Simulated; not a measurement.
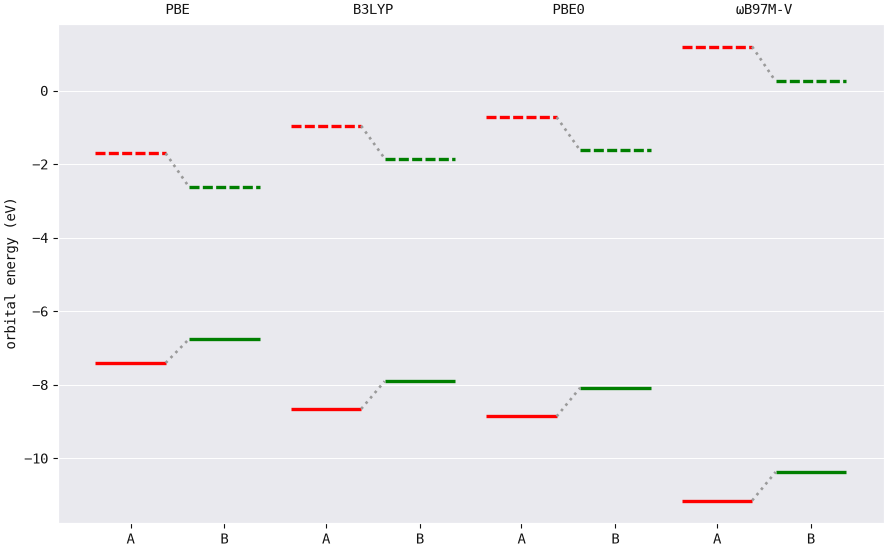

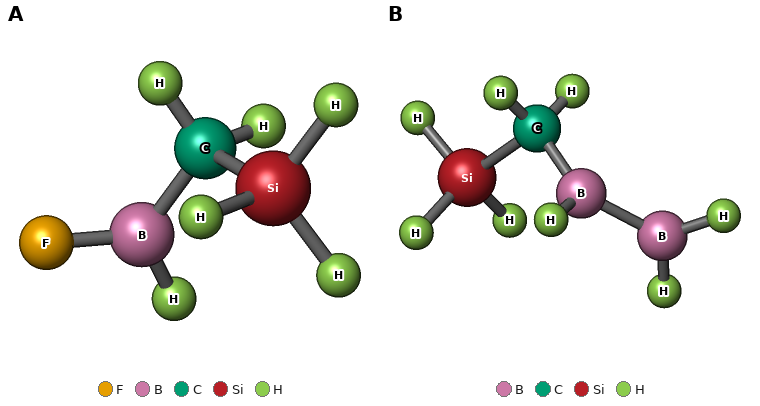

One change: A, CH₆BFSi (SMILES FBC[SiH3]), becomes B, CH₈B₂Si (SMILES BBC[SiH3]). F on B is replaced by BH₂. HOMO (solid) and LUMO (dashed) computed in def2-TZVPP at PBE0-D4/def2-TZVP geometries, both minima by their frequencies, gas phase. Empty levels above zero depend strongly on the basis.

**What does the change do to HOMO and LUMO?**

PBE: the HOMO rises by 0.65 eV, the LUMO falls by 0.92 eV, and the separation goes from 5.70 to 4.13 eV. B3LYP: the HOMO rises by 0.75 eV, the LUMO falls by 0.89 eV, and the separation goes from 7.70 to 6.06 eV. PBE0: the HOMO rises by 0.78 eV, the LUMO falls by 0.91 eV, and the separation goes from 8.14 to 6.46 eV. ωB97M-V: the HOMO rises by 0.78 eV, the LUMO falls by 0.94 eV, and the separation goes from 12.35 to 10.63 eV.

**Do the functionals agree on the effect?**

They agree on the direction for both levels; the HOMO shift lies between 0.65 and 0.78 eV and the LUMO shift between −0.94 and −0.89 eV, while the separations themselves differ by up to 6.6 eV between functionals.

Known limits of this run: one conformer of each flexible molecule.
